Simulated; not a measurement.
# Dielectric response of KCl (001) films, part 3 of 5

Wanted: ε of rocksalt KCl (001) by finite fields on slabs, and the band edges against the vacuum where run.

Plane-wave DFT, LDA, built-in PAW.

So far, gap on the k-mesh (eV): step 2 (relaxing the film, 6 atoms, units 3) 4.86; step 4 (applied field, field 0.1 V/Å) 4.70; step 5 (applied field, field -0.1 V/Å) 4.70; step 7 (field 0.05 V/Å, other threshold, other force threshold) 4.84; step 8 (field -0.05 V/Å, other threshold, other force threshold) 4.84.

## (10) Relaxation, 10 atoms, units 5

This step: plane-wave DFT, LDA, built-in PAW.

System of this step: KCl (001), 5 units. The cell holds 10 atoms: 5 K and 5 Cl. Cell: a = 4.448 Å, b = 4.448 Å, c = 30.580 Å, α = 90.0°, β = 90.0°, γ = 90.0°. It derives from KCl (rocksalt KCl). Vacuum lies along c.

The next thickness, treated alike, so that differences show the interior and the faces cancel.

File input.yaml:

```yaml
crystal:
  lattice:
    - [4.44770165, 0.0, 0.0]
    - [0.0, 4.44770165, 0.0]
    - [0.0, 0.0, 30.58]
  atoms:
    - { symbol: K, position: [0.5, 0.5, 0.2943100065] }
    - { symbol: Cl, position: [0.0, 0.0, 0.2943100065] }
    - { symbol: K, position: [0.0, 0.0, 0.3971550033] }
    - { symbol: Cl, position: [0.5, 0.5, 0.3971550033] }
    - { symbol: K, position: [0.5, 0.5, 0.5] }
    - { symbol: Cl, position: [0.0, 0.0, 0.5] }
    - { symbol: K, position: [0.0, 0.0, 0.6028449967] }
    - { symbol: Cl, position: [0.5, 0.5, 0.6028449967] }
    - { symbol: K, position: [0.5, 0.5, 0.7056899935] }
    - { symbol: Cl, position: [0.0, 0.0, 0.7056899935] }
kpoints:
  mp_grid: { grid: [6, 6, 1] }
hamiltonian:
  xc: lda
scf:
  occupations: { method: fixed }
  convergence: { dr2_threshold: 1.0e-09 }
efield:
  axis: 3
  dipole_correction: true
  ramp_position: 0.97
  ramp_width: 0.06
relax:
  f_tol: 0.003
  max_steps: 100
output:
  write_potential: true
  write_density: true
  volumetric_format: npy
```

The run is started by

```sh
> dft run input.yaml --threads 4 --pin off --max-ram 12288MiB --backend cpu --events-out ev --progress --plain --runs-dir out
```

Numbers of over 12 decimals in the logs are rounded to 6 here.

Log:

```text
[...]
Crystal: 10 atoms, lattice volume = 604.935 Å³
Basis set: ecut = 420 eV, 11911 PW (Γ)
Bands: 50, of which v1, the nominal top of the filled ones, is band 40 counted from 1 (39 counted from 0)
Symmetry: 8 space group operations
k-points: 10 of 36
[...]
- { symbol: Cl, position: [0, 0.0, 0.302960] }
    - { symbol: K, position: [0, 0.0, 0.401283] }
    - { symbol: Cl, position: [0.5, 0.5, 0.401433] }
    - { symbol: K, position: [0.5, 0.5, 0.500000] }
    - { symbol: Cl, position: [0, 0.0, 0.500000] }
    - { symbol: K, position: [0, 0.0, 0.598717] }
    - { symbol: Cl, position: [0.5, 0.5, 0.598567] }
    - { symbol: K, position: [0.5, 0.5, 0.696137] }
    - { symbol: Cl, position: [0, 0.0, 0.697040] }
[key lines of the parts left out:]
SCF converged after 6 iterations
Free energy (F): -12720.853962 eV
Fermi energy:    -2.801932 eV
Dipole field:    D = 0.000000 V/Å  (p = 0.000000 e·Å, saw-weighted, corrected)
Work function:   Φ+ = 6.4483 eV   Φ− = 6.4483 eV
```

Run time: 28 s. Hardware: 4 threads of Arm Neoverse V1, shared host; peak memory 0.94 GiB; 1.8 min of CPU time.

Relaxation path:

| step | energy less that of the first step (eV) | largest force component (eV/Å) |
| --- | --- | --- |
| 1 | 0.0000 | 0.1815 |
| 2 | -0.0648 | 0.0810 |
| 3 | -0.0780 | 0.0560 |
| 4 | -0.0815 | 0.0064 |
| 5 | -0.0816 | 0.0007 |

Forces are held to the 8 operations that the run works with; a distortion that breaks them can't arise in this run.

The atoms that moved most (Å):

| atom | dx | dy | dz | length |
| --- | --- | --- | --- | --- |
| K1 | 0.000 | 0.000 | 0.292 | 0.292 |
| K9 | 0.000 | 0.000 | -0.292 | 0.292 |
| Cl10 | 0.000 | 0.000 | -0.265 | 0.265 |
| Cl2 | 0.000 | 0.000 | 0.265 | 0.265 |
| Cl8 | 0.000 | 0.000 | -0.131 | 0.131 |
| Cl4 | 0.000 | 0.000 | 0.131 | 0.131 |
| K3 | 0.000 | 0.000 | 0.126 | 0.126 |
| K7 | 0.000 | 0.000 | -0.126 | 0.126 |

The relaxation took 5 steps and lowered the energy by 0.082 eV; the largest force on the free atoms ends at 6.8e-4 eV/Å.

The gap is 4.86 eV, with the valence edge 6.45 eV and the conduction edge 1.59 eV under the upper vacuum level.

## (11) Single point on the relaxed film, 10 atoms, units 5

The next thickness, treated alike, so that differences show the interior and the faces cancel.

input.yaml, the sections that differ from step 10:

```yaml
crystal:
  lattice:
    - [4.44770165, 0.0, 0.0]
    - [0.0, 4.44770165, 0.0]
    - [0.0, 0.0, 30.58]
  atoms:
    - { symbol: K, position: [0.5, 0.5, 0.3038633044] }
    - { symbol: Cl, position: [0.0, 0.0, 0.302959625] }
    - { symbol: K, position: [0.0, 0.0, 0.4012826192] }
    - { symbol: Cl, position: [0.5, 0.5, 0.4014333774] }
    - { symbol: K, position: [0.5, 0.5, 0.5000000031] }
    - { symbol: Cl, position: [0.0, 0.0, 0.4999999976] }
    - { symbol: K, position: [0.0, 0.0, 0.5987173844] }
    - { symbol: Cl, position: [0.5, 0.5, 0.598566619] }
    - { symbol: K, position: [0.5, 0.5, 0.696136696] }
    - { symbol: Cl, position: [0.0, 0.0, 0.6970403738] }
output:
  eigenvalues: true
  write_potential: true
  write_density: true
  volumetric_format: npy
  elf: true
# kpoints, hamiltonian, scf, efield: as in step 10
# relax: removed
```

Log:

```text
[...]
Crystal: 10 atoms, lattice volume = 604.935 Å³
Basis set: ecut = 420 eV, 11911 PW (Γ)
Bands: 50, of which v1, the nominal top of the filled ones, is band 40 counted from 1 (39 counted from 0)
Symmetry: 8 space group operations
k-points: 10 of 36
[...]
k-point 1: bands = [... 36 lower, -2.9624, -2.8750, -2.8670, -2.8667, 2.4761, 2.6444, 3.1324, 3.6904, ... 6 higher]
  k-point 2: bands = [... 36 lower, -2.9930, -2.9909, -2.9818, -2.9397, 3.3635, 3.4054, 3.8453, 4.2158, ... 6 higher]
  k-point 9: bands = [... 36 lower, -3.0744, -3.0744, -2.9457, -2.8838, 3.5009, 3.5009, 4.0509, 4.0509, ... 6 higher]
[key lines of the parts left out:]
SCF converged after 8 iterations
Free energy (F): -12720.853962 eV
Fermi energy:    -2.801937 eV
Dipole field:    D = -0.000000 V/Å  (p = -0.000000 e·Å, saw-weighted, corrected)
Work function:   Φ+ = 6.4483 eV   Φ− = 6.4483 eV
```

It took 9.2 s on 4 threads; peak memory 1 GiB.

The gap is 4.86 eV, with the valence edge 6.45 eV and the conduction edge 1.59 eV under the upper vacuum level.

## (12) Atoms held, 10 atoms, units 5, field 0.1 V/Å

Changes to input.yaml since step 11:

```diff
@@ -22,3 +22,3 @@
   occupations: { method: fixed }
-  convergence: { dr2_threshold: 1.0e-09 }
+  convergence: { dr2_threshold: 1.0e-10 }
 efield:
@@ -28,4 +28,4 @@
   ramp_width: 0.06
+  amplitude: 0.1
 output:
-  eigenvalues: true
   write_potential: true
@@ -33,2 +33 @@
   volumetric_format: npy
-  elf: true
```

Log:

```text
[...]
Crystal: 10 atoms, lattice volume = 604.935 Å³
Basis set: ecut = 420 eV, 11911 PW (Γ)
Bands: 50, of which v1, the nominal top of the filled ones, is band 40 counted from 1 (39 counted from 0)
Symmetry: 8 space group operations
k-points: 10 of 36
[...]
k-point 0: bands = [... 36 lower, -2.8760, -2.7424, -2.5758, -2.5758, 1.9029, 2.3720, 2.8199, 3.2497, ... 6 higher]
  k-point 1: bands = [... 36 lower, -2.9376, -2.7838, -2.7172, -2.6358, 2.2622, 2.7581, 3.1221, 3.5105, ... 6 higher]
  k-point 2: bands = [... 36 lower, -3.0567, -2.9989, -2.7510, -2.7416, 3.0288, 3.6588, 3.8338, 4.1337, ... 6 higher]
  k-point 9: bands = [... 36 lower, -3.1214, -2.8992, -2.8992, -2.6801, 3.4650, 3.4650, 4.0555, 4.0555, ... 6 higher]
[key lines of the parts left out:]
SCF converged after 11 iterations
Free energy (F): -12720.858953 eV
Fermi energy:    -2.575845 eV
Dipole field:    D = 0.029862 V/Å  (p = 0.099832 e·Å, saw-weighted, corrected)
```

Elapsed: 10 s, on 4 threads; peak memory 1 GiB.

The dipole is 0.0998 e·Å, and the gap on the mesh 4.479 eV.

## (13) Single point, 10 atoms, units 5, field -0.1 V/Å

Changes to input.yaml since step 12:

```diff
@@ -28,3 +28,3 @@
   ramp_width: 0.06
-  amplitude: 0.1
+  amplitude: -0.1
 output:
```

Log:

```text
[...]
Crystal: 10 atoms, lattice volume = 604.935 Å³
Basis set: ecut = 420 eV, 11911 PW (Γ)
Bands: 50, of which v1, the nominal top of the filled ones, is band 40 counted from 1 (39 counted from 0)
Symmetry: 8 space group operations
k-points: 10 of 36
[...]
k-point 0: bands = [... 36 lower, -2.8760, -2.7424, -2.5758, -2.5758, 1.9029, 2.3720, 2.8199, 3.2497, ... 6 higher]
  k-point 1: bands = [... 36 lower, -2.9376, -2.7838, -2.7172, -2.6358, 2.2622, 2.7581, 3.1221, 3.5105, ... 6 higher]
  k-point 2: bands = [... 36 lower, -3.0567, -2.9989, -2.7510, -2.7416, 3.0288, 3.6588, 3.8338, 4.1337, ... 6 higher]
  k-point 9: bands = [... 36 lower, -3.1214, -2.8992, -2.8992, -2.6801, 3.4650, 3.4650, 4.0555, 4.0555, ... 6 higher]
[key lines of the parts left out:]
SCF converged after 11 iterations
Free energy (F): -12720.858953 eV
Fermi energy:    -2.575843 eV
Dipole field:    D = -0.029862 V/Å  (p = -0.099832 e·Å, saw-weighted, corrected)
```

Elapsed: 10 s, on 4 threads; peak memory 0.98 GiB; 39 s of CPU time.

The dipole is -0.0998 e·Å, and the gap on the mesh 4.479 eV.

## (14) Response with the atoms held, 10 atoms, units 5

This step: plane-wave DFT, LDA, built-in PAW; response to a field along the normal, atoms held.

Local field over the applied field, running mean. From the potentials at -0.1 and 0.1 V/Å; running mean over 3.145 Å, taken twice. The local field over applied field by z:

| z (Å) | local field over applied field |
| --- | --- |
| 5 | 0.988 |
| 6 | 0.937 |
| 7 | 0.812 |
| 8 | 0.642 |
| 9 | 0.492 |
| 10 | 0.414 |
| 11 | 0.400 |
| 12 | 0.403 |
| 13 | 0.407 |
| 14 | 0.408 |
| 15 | 0.407 |
| 16 | 0.408 |
| 17 | 0.408 |
| 18 | 0.405 |
| 19 | 0.401 |
| 20 | 0.402 |
| 21 | 0.437 |
| 22 | 0.549 |
| 23 | 0.715 |
| 24 | 0.873 |
| 25 | 0.967 |
| 26 | 0.995 |

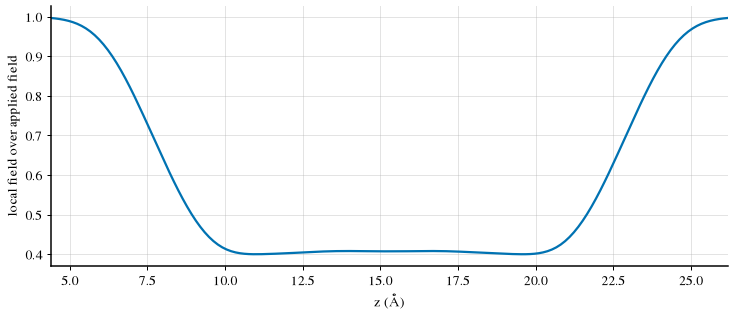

Local field over applied field, plotted against z.

The induced dipole is that of a conductor 9.13 Å thick.

## (15) Field on, atoms free, 10 atoms, units 5, field 0.05 V/Å

This step: plane-wave DFT, LDA, built-in PAW.

The same pair of relaxations in the field for this thickness.

Changes to input.yaml since step 13:

```diff
@@ -28,3 +28,6 @@
   ramp_width: 0.06
-  amplitude: -0.1
+  amplitude: 0.05
+relax:
+  f_tol: 0.0006
+  max_steps: 70
 output:
```

Log:

```text
[...]
Crystal: 10 atoms, lattice volume = 604.935 Å³
Basis set: ecut = 420 eV, 11911 PW (Γ)
Bands: 50, of which v1, the nominal top of the filled ones, is band 40 counted from 1 (39 counted from 0)
Symmetry: 8 space group operations
k-points: 10 of 36
[...]
- { symbol: K, position: [0.5, 0.5, 0.304060] }
    - { symbol: Cl, position: [0, 0.0, 0.302756] }
    - { symbol: K, position: [0, 0.0, 0.401343] }
    - { symbol: Cl, position: [0.5, 0.5, 0.401386] }
    - { symbol: K, position: [0.5, 0.5, 0.500131] }
    - { symbol: Cl, position: [0, 0.0, 0.499870] }
    - { symbol: K, position: [0, 0.0, 0.598787] }
    - { symbol: Cl, position: [0.5, 0.5, 0.598507] }
    - { symbol: K, position: [0.5, 0.5, 0.696320] }
    - { symbol: Cl, position: [0, 0.0, 0.696840] }
[key lines of the parts left out:]
SCF converged after 6 iterations
Free energy (F): -12720.855660 eV
Fermi energy:    -2.748391 eV
Dipole field:    D = 0.020332 V/Å  (p = 0.067973 e·Å, saw-weighted, corrected)
```

The job ended after 17 s (4 threads; peak memory 0.92 GiB; 68 s of CPU time).

Relaxation path:

| step | energy less that of the first step (eV) | largest force component (eV/Å) |
| --- | --- | --- |
| 1 | 0.0000 | 0.0237 |
| 2 | -0.0004 | 0.0038 |
| 3 | -0.0004 | 0.0005 |

The run keeps the 8 symmetry operations that it works with, so distortions that break them were not tested.

The relaxed structure:

```xyz
10
Lattice="4.4477 0.0000 0.0000 0.0000 4.4477 0.0000 0.0000 0.0000 30.5800" Properties=species:S:1:pos:R:3
K     2.2239    2.2239    9.2982
Cl    0.0000    0.0000    9.2583
K     0.0000    0.0000   12.2731
Cl    2.2239    2.2239   12.2744
K     2.2239    2.2239   15.2940
Cl    0.0000    0.0000   15.2860
K     0.0000    0.0000   18.3109
Cl    2.2239    2.2239   18.3023
K     2.2239    2.2239   21.2935
Cl    0.0000    0.0000   21.3094
```

The relaxation took 3 steps and lowered the energy by 4.5e-4 eV; the largest force on the free atoms ends at 4.8e-4 eV/Å.

The dipole is 0.0680 e·Å, and the gap on the mesh 4.790 eV.

## (16) Field on, atoms free, 10 atoms, units 5, field -0.05 V/Å

The opposite sign, again from the field-free geometry; the difference of the two cancels what relaxes without a field.

Changes to input.yaml since step 15:

```diff
@@ -28,3 +28,3 @@
   ramp_width: 0.06
-  amplitude: 0.05
+  amplitude: -0.05
 relax:
```

Log:

```text
[...]
Crystal: 10 atoms, lattice volume = 604.935 Å³
Basis set: ecut = 420 eV, 11911 PW (Γ)
Bands: 50, of which v1, the nominal top of the filled ones, is band 40 counted from 1 (39 counted from 0)
Symmetry: 8 space group operations
k-points: 10 of 36
[...]
- { symbol: K, position: [0.5, 0.5, 0.303680] }
    - { symbol: Cl, position: [0, 0.0, 0.303160] }
    - { symbol: K, position: [0, 0.0, 0.401213] }
    - { symbol: Cl, position: [0.5, 0.5, 0.401493] }
    - { symbol: K, position: [0.5, 0.5, 0.499869] }
    - { symbol: Cl, position: [0, 0.0, 0.500130] }
    - { symbol: K, position: [0, 0.0, 0.598657] }
    - { symbol: Cl, position: [0.5, 0.5, 0.598614] }
    - { symbol: K, position: [0.5, 0.5, 0.695940] }
    - { symbol: Cl, position: [0, 0.0, 0.697244] }
[key lines of the parts left out:]
SCF converged after 6 iterations
Free energy (F): -12720.855660 eV
Fermi energy:    -2.748390 eV
Dipole field:    D = -0.020333 V/Å  (p = -0.067973 e·Å, saw-weighted, corrected)
```

Elapsed: 17 s, on 4 threads; peak memory 0.92 GiB.

Step by step:

| step | energy less that of the first step (eV) | largest force component (eV/Å) |
| --- | --- | --- |
| 1 | 0.0000 | 0.0237 |
| 2 | -0.0004 | 0.0038 |
| 3 | -0.0004 | 0.0005 |

Forces are held to the 8 operations that the run works with; a distortion that breaks them can't arise in this run.

The relaxation took 3 steps and lowered the energy by 4.5e-4 eV; the largest force on the free atoms ends at 4.8e-4 eV/Å.

The dipole is -0.0680 e·Å, and the gap on the mesh 4.790 eV.

## (17) Response with the atoms relaxed, 10 atoms, units 5

This step: plane-wave DFT, LDA, built-in PAW; response to a field along the normal, atoms relaxed.

Local field over the applied field, running mean. From the potentials at -0.05 and 0.05 V/Å; running mean over 3.145 Å, taken twice. Table of local field over applied field by z:

| z (Å) | local field over applied field |
| --- | --- |
| 6 | 0.892 |
| 8 | 0.456 |
| 10 | 0.158 |
| 12 | 0.229 |
| 14 | 0.239 |
| 16 | 0.225 |
| 18 | 0.245 |
| 20 | 0.171 |
| 22 | 0.329 |
| 24 | 0.803 |
| 26 | 0.994 |

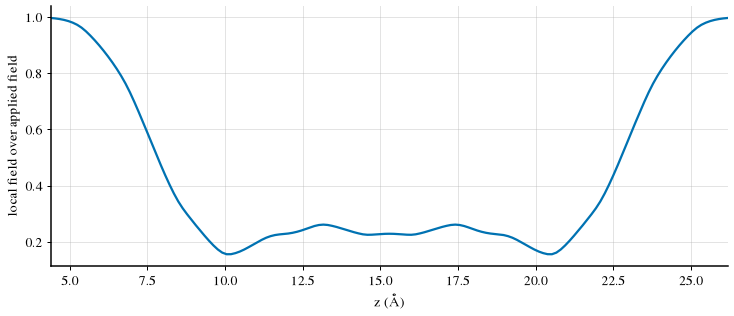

Local field over applied field, plotted against z.

The induced dipole is that of a conductor 12.44 Å thick.

## (18) Relaxing the film, 16 atoms, units 8

This step: plane-wave DFT, LDA, built-in PAW.

System of this step: KCl (001), 8 units. The cell holds 16 atoms: 8 K and 8 Cl. Its edges and angles: a = 4.448 Å, b = 4.448 Å, c = 40.015 Å, α = 90.0°, β = 90.0°, γ = 90.0°. It derives from KCl (rocksalt KCl). Vacuum lies along c.

The next thickness, treated alike, so that differences show the interior and the faces cancel.

File input.yaml:

```yaml
crystal:
  lattice:
    - [4.44770165, 0.0, 0.0]
    - [0.0, 4.44770165, 0.0]
    - [0.0, 0.0, 40.015]
  atoms:
    - { symbol: K, position: [0.5, 0.5, 0.2249156566] }
    - { symbol: Cl, position: [0.0, 0.0, 0.2249156566] }
    - { symbol: K, position: [0.0, 0.0, 0.3035111833] }
    - { symbol: Cl, position: [0.5, 0.5, 0.3035111833] }
    - { symbol: K, position: [0.5, 0.5, 0.38210671] }
    - { symbol: Cl, position: [0.0, 0.0, 0.38210671] }
    - { symbol: K, position: [0.0, 0.0, 0.4607022367] }
    - { symbol: Cl, position: [0.5, 0.5, 0.4607022367] }
    - { symbol: K, position: [0.5, 0.5, 0.5392977633] }
    - { symbol: Cl, position: [0.0, 0.0, 0.5392977633] }
    - { symbol: K, position: [0.0, 0.0, 0.61789329] }
    - { symbol: Cl, position: [0.5, 0.5, 0.61789329] }
    - { symbol: K, position: [0.5, 0.5, 0.6964888167] }
    - { symbol: Cl, position: [0.0, 0.0, 0.6964888167] }
    - { symbol: K, position: [0.0, 0.0, 0.7750843434] }
    - { symbol: Cl, position: [0.5, 0.5, 0.7750843434] }
kpoints:
  mp_grid: { grid: [6, 6, 1] }
hamiltonian:
  xc: lda
scf:
  occupations: { method: fixed }
  convergence: { dr2_threshold: 1.0e-09 }
efield:
  axis: 3
  dipole_correction: true
  ramp_position: 0.97
  ramp_width: 0.06
relax:
  f_tol: 0.003
  max_steps: 100
output:
  write_potential: true
  write_density: true
  volumetric_format: npy
```

Log:

```text
[...]
Crystal: 16 atoms, lattice volume = 791.579 Å³
Basis set: ecut = 420 eV, 15605 PW (Γ)
Bands: 80, of which v1, the nominal top of the filled ones, is band 64 counted from 1 (63 counted from 0)
Symmetry: 8 space group operations
k-points: 10 of 36
[...]
- { symbol: K, position: [0.500000, 0.500000, 0.537696] }
    - { symbol: Cl, position: [0, 0.0, 0.537671] }
    - { symbol: K, position: [0, 0.0, 0.613012] }
    - { symbol: Cl, position: [0.500000, 0.500000, 0.613033] }
    - { symbol: K, position: [0.500000, 0.500000, 0.688454] }
    - { symbol: Cl, position: [0, 0.0, 0.688333] }
    - { symbol: K, position: [0, 0.0, 0.762899] }
    - { symbol: Cl, position: [0.500000, 0.500000, 0.763603] }
[key lines of the parts left out:]
SCF converged after 6 iterations
Free energy (F): -20353.657977 eV
Fermi energy:    -1.998921 eV
Dipole field:    D = 0.000001 V/Å  (p = 0.000006 e·Å, saw-weighted, corrected)
Work function:   Φ+ = 6.4538 eV   Φ− = 6.4538 eV
```

Elapsed: 83 s, on 4 threads; peak memory 1.5 GiB.

Step by step:

| step | energy less that of the first step (eV) | largest force component (eV/Å) |
| --- | --- | --- |
| 1 | 0.0000 | 0.1816 |
| 2 | -0.0772 | 0.0912 |
| 3 | -0.1217 | 0.0393 |
| 4 | -0.1298 | 0.0425 |
| 5 | -0.1334 | 0.0078 |
| 6 | -0.1335 | 0.0021 |

Forces are held to the 8 operations that the run works with; a distortion that breaks them can't arise in this run.

The atoms that moved most (Å):

| atom | dx | dy | dz | length |
| --- | --- | --- | --- | --- |
| K1 | 0.000 | 0.000 | 0.488 | 0.488 |
| K15 | 0.000 | 0.000 | -0.488 | 0.488 |
| Cl2 | 0.000 | 0.000 | 0.459 | 0.459 |
| Cl16 | 0.000 | 0.000 | -0.459 | 0.459 |
| Cl14 | 0.000 | 0.000 | -0.326 | 0.326 |
| Cl4 | 0.000 | 0.000 | 0.326 | 0.326 |
| K3 | 0.000 | 0.000 | 0.322 | 0.322 |
| K13 | 0.000 | 0.000 | -0.322 | 0.322 |

The electron's electrostatic potential energy less the highest filled level oscillates, so the rows of the table below give means over windows of 2.96 Å about each position, cut where the curve ends. Its maxima inside the range that stand out by 2 % of the span (Å: eV): 12.4: 1.72, 15.4: 1.72, 18.5: 1.72, 21.5: 1.72, 24.6: 1.72, 27.6: 1.72. Its minima: 11.0: 1.19, 13.9: 1.27, 17.0: 1.26, 20.0: 1.27, 23.0: 1.26, 26.1: 1.27, 29.0: 1.19.

Running mean over 3.145 Å of the planar mean; the ramp of the sawtooth is left out. The electron's electrostatic potential energy less the highest filled level by z; means over each step:

| z (Å) | electron's electrostatic potential energy less the highest filled level (eV) |
| --- | --- |
| 4.89 | 6.45 |
| 7.85 | 4.14 |
| 10.81 | 1.50 |
| 13.77 | 1.54 |
| 16.73 | 1.53 |
| 19.69 | 1.54 |
| 22.65 | 1.53 |
| 25.61 | 1.54 |
| 28.57 | 1.50 |
| 31.53 | 3.14 |
| 34.49 | 6.43 |

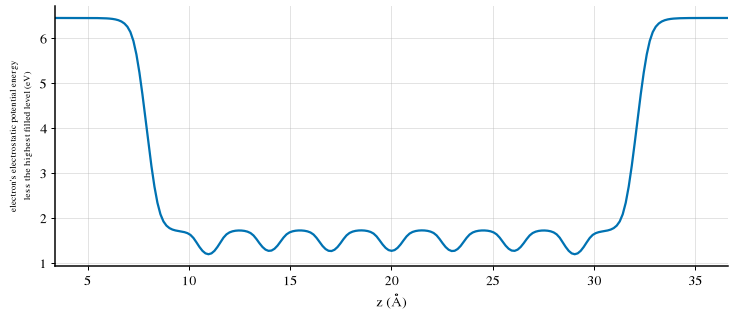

Electron's electrostatic potential energy less the highest filled level, plotted against z.

The relaxation took 6 steps and lowered the energy by 0.13 eV; the largest force on the free atoms ends at 0.0021 eV/Å.

The gap is 4.86 eV, with the valence edge 6.45 eV and the conduction edge 1.59 eV under the upper vacuum level.

(Part 3 of 5 ends here.)

[Logs are printed without paths, hosts, clocks, repeated set-up lines and the standing remarks that a program may print on its own settings, such as how far it seeks lower states.]

[Hosts, paths, dates, database ids (printed as entryN), source tags and the programs' standing remarks are cut or masked in the printed files.]

[Maps of the electrostatic potential energy from the program leave out the sawtooth potential of an applied field or a dipole correction, so their vacuum need not be flat; planar profiles and work functions include it.]
